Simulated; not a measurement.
# The 3-layer silicene (AB) between two gates, part 4 of 4

How do the bands of the 3-layer silicene (AB) follow a displacement field between two gates?

Plane-wave DFT, PBE-D3(BJ), built-in PAW (the session's first sound run).

So far. Step 8 (Gated layer, displacement field 5.43 V/nm): There is no gap.

**11. A changed input: scf.n_extra_bands = 16**

This step: plane-wave DFT, PBE-D3(BJ), built-in PAW.

Another changed input: it repeats the earlier run at 1.81 V/nm with scf.n_extra_bands to 16.

The input, input.yaml:

```yaml
crystal:
  lattice:
    - [3.8217601887, 0.0, 0.0]
    - [-1.9108800943, 3.3097414106, 0.0]
    - [0.0, 0.0, 44.2669094951]
  atoms:
    - { symbol: Si, position: [0.6666666667, 0.3333333333, 0.4213079298] }
    - { symbol: Si, position: [0.3333333333, 0.6666666667, 0.4358777732] }
    - { symbol: Si, position: [0.0, 0.0, 0.4909910359] }
    - { symbol: Si, position: [0.6666666667, 0.3333333333, 0.5085670216] }
    - { symbol: Si, position: [0.6666666667, 0.3333333333, 0.5630673292] }
    - { symbol: Si, position: [0.3333333333, 0.6666666667, 0.5786920702] }
  periodic: [true, true, false]
  symmetry: { detect: true }
kpoints:
  mp_grid: { grid: [42, 42, 1] }
  band_path:
    path: [[0, 0, 0], [0.5, 0, 0], [0.33333333, 0.33333333, 0], [0, 0, 0]]
    npoints: 16
hamiltonian:
  xc: pbe
  dispersion: d3bj
scf:
  occupations: { method: fermi_dirac, width: 0.05 }
  convergence: { dr2_threshold: 1.0e-10 }
  n_extra_bands: 16
output:
  forces: true
  eigenvalues: true
  write_potential: true
  write_density: true
  volumetric_format: npy
external_charges:
  - { charge: 0, barrier: 10, axis: 3, height: 28.117, sigma: 0.25 }
  - { charge: -0.012649, axis: 3, height: 29.617, sigma: 0.33 }
  - { charge: 0, barrier: 10, axis: 3, height: 16.15, sigma: 0.25 }
  - { charge: 0.012649, axis: 3, height: 14.65, sigma: 0.33 }
```

On the command line:

```sh
> dft run input.yaml --threads 4 --pin off --max-ram 6144MiB --backend cpu --events-out ev --progress --plain --runs-dir out
```

Numbers of over 12 decimals in the logs are rounded to 6 here.

Output:

```text
[...]
Crystal: 6 atoms, lattice volume = 559.934 Å³
Basis set: ecut = 420 eV, 10935 PW (Γ), exchange–correlation on 54×54×600 points (8 copies of the dense FFT grid, shifted against one another)
Bands: 28, of which v1, the nominal top of the filled ones, is band 12 counted from 1 (11 counted from 0)
Symmetry: 6 space group operations
[...]
k-points: 169 of 1764 (time reversal used)
[...]
SCF iter   1: F=—  HF=-3814.224193 eV  |F-HF|=—  |Δ(HF+E_count)|=         —  Δρ=2.02e-2  dr2=3.28e0  ethr=3.10e-3  ⟨swp⟩=15.9  Hψ=59829  notcnv=0  defer=620
[...]
SCF iter  12: F=-3813.440262 eV  HF=-3813.440262 eV  |F-HF|=6.30e-10  |Δ(HF+E_count)|=   1.16e-9  Δρ=2.52e-8  dr2=1.37e-11  ethr=1.00e-12  ⟨swp⟩=9.0  Hψ=24417  notcnv=0
[...]
SCF 1 converged in 12 iterations: F = -3813.440262 eV  dr2 = 1.37e-11
[...]
SCF converged after 12 iterations
Free energy (F): -3813.440262 eV
[...]
Internal energy: -3813.420791 eV  (E = F + TS)
E sigma→0 (E₀):  -3813.430527 eV
Entropy (-TS):   -0.019471 eV (-3.245 meV/atom)
Fermi energy:    -4.258925 eV
[...]
--- Forces (eV/Å), atoms and charges each counted from 1 ---
  atom   1  Si    -0.00000000     0.00000000     0.17417202
  atom   2  Si     0.00000000     0.00000000     0.04485188
  atom   3  Si    -0.00000000     0.00000000    -0.00447148
  atom   4  Si     0.00000000    -0.00000000     0.00983792
  atom   5  Si    -0.00000000     0.00000000    -0.01775783
  atom   6  Si     0.00000000    -0.00000000    -0.19270530
  external charge   1     0.00000000     0.00000000     0.20117168
  external charge   2     0.00000000     0.00000000    -0.00114742
  external charge   3     0.00000000     0.00000000    -0.21509243
  external charge   4     0.00000000     0.00000000     0.00114102
  max |Σ_I F_I| component, the external charges' with the atoms': 4.08e-8 eV/Å
--- Band table (eV; the first three rows and the last of 169) ---
  k-point 0: bands = [... 8 lower, -5.1024, -5.0039, -4.6285, -4.6285, -2.8369, -2.0839, -1.7570, -1.5193, ... 12 higher]
  k-point 1: bands = [... 8 lower, -5.1134, -4.9983, -4.6692, -4.6352, -2.8144, -2.0410, -1.7254, -1.5396, ... 12 higher]
  k-point 2: bands = [... 8 lower, -5.1478, -5.0459, -4.7517, -4.6564, -2.7694, -1.9436, -1.6676, -1.5392, ... 12 higher]
  k-point 168: bands = [... 8 lower, -8.3521, -6.7789, -4.9566, -4.7171, -4.3954, -4.0315, -0.7948, -0.7214, ... 12 higher]
```

Elapsed: 2.1 min, on 4 threads of Arm Neoverse V1, shared host; peak memory 2.4 GiB; 8.4 min of CPU time.

This step gave:

- energy at zero smearing: -3813.4305 eV
- potential beyond the upper barrier and gate, less the barrier, from the Fermi level: 4.790 eV

Electronic bands along the path, in eV, zero at the Fermi level:

```
point  band 9  band 10  band 11  band 12  band 13  band 14  band 15  band 16
    Γ   -0.84    -0.74    -0.37    -0.37     1.42     2.17     2.50     2.74
    M   -2.30    -1.61    -1.60    -1.18    -0.07     0.67     1.34     2.04
    K   -4.09    -2.52    -0.70    -0.46    -0.14     0.23     3.46     3.54
    Γ   -0.84    -0.74    -0.37    -0.37     1.42     2.17     2.50     2.74
```

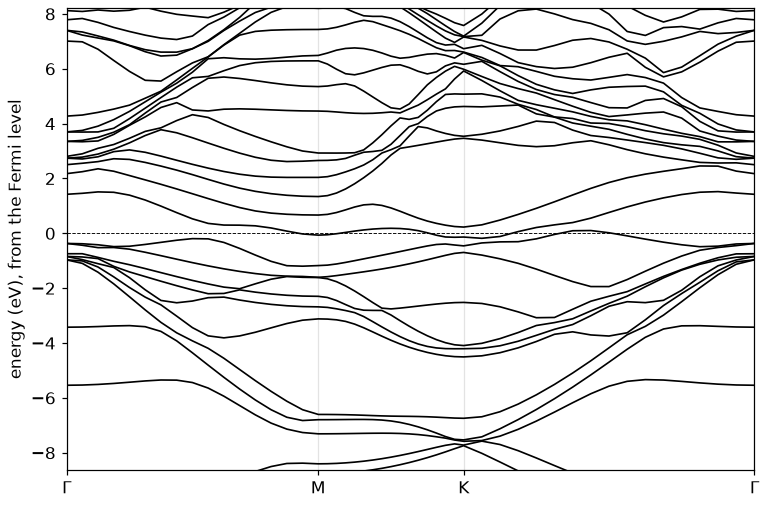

Electronic bands along the path.

Force by atom:

```
atom  x (eV/Å)  y (eV/Å)  z (eV/Å)   size
 Si1     0.000     0.000     0.174  0.174
 Si2     0.000     0.000     0.045  0.045
 Si3     0.000     0.000    -0.004  0.004
 Si4     0.000     0.000     0.010  0.010
 Si5     0.000     0.000    -0.018  0.018
 Si6     0.000     0.000    -0.193  0.193
```

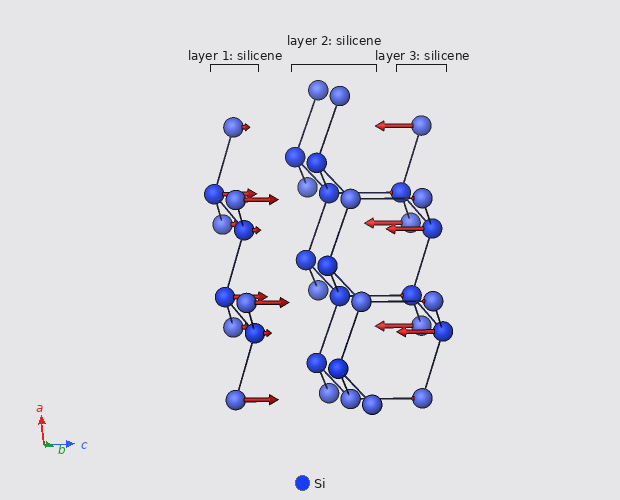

Force as arrows, the longest 0.193 eV/Å. 2×1×1 cells are drawn. Some periodic images of atoms are drawn too.

```
                                                                                quantity  this run  earlier run  difference
potential beyond the upper barrier and gate, less the barrier, from the Fermi level (eV)     4.790        4.790           0
```

Nothing in the table moves by 0.01 in its unit.

**12. Results**

| Item | Value |
| --- | --- |
| gap with uncharged gates | none |
| electrostatic distance between the gates | 5.49 Å |
| geometric distance between the gates | 15.0 Å |
| gap at 5.43 V/nm | none |

The stack has no gap, with or without a field of 5.4 V/nm. The layers screen the field: the voltage is that of a vacuum gap 9.5 Å narrower than the real distance. The gates are charged sheets behind model barriers, not atoms. Gaps are the smaller of those on the path and on the mesh; band edges between these points would make them smaller still. After relaxation neighbouring layers come as close as 2.4 Å along the normal, so they are bonded in part and no longer a van der Waals stack.

[Logs are printed without paths, hosts, clocks, repeated set-up lines and the standing remarks that a program may print on its own settings, such as how far it seeks lower states.]

[Hosts, paths, dates, database ids (printed as entryN), source tags and the programs' standing remarks are cut or masked in the printed files.]

[Maps of the electrostatic potential energy from the program leave out the sawtooth potential of an applied field or a dipole correction, so their vacuum need not be flat; planar profiles and work functions include it.]
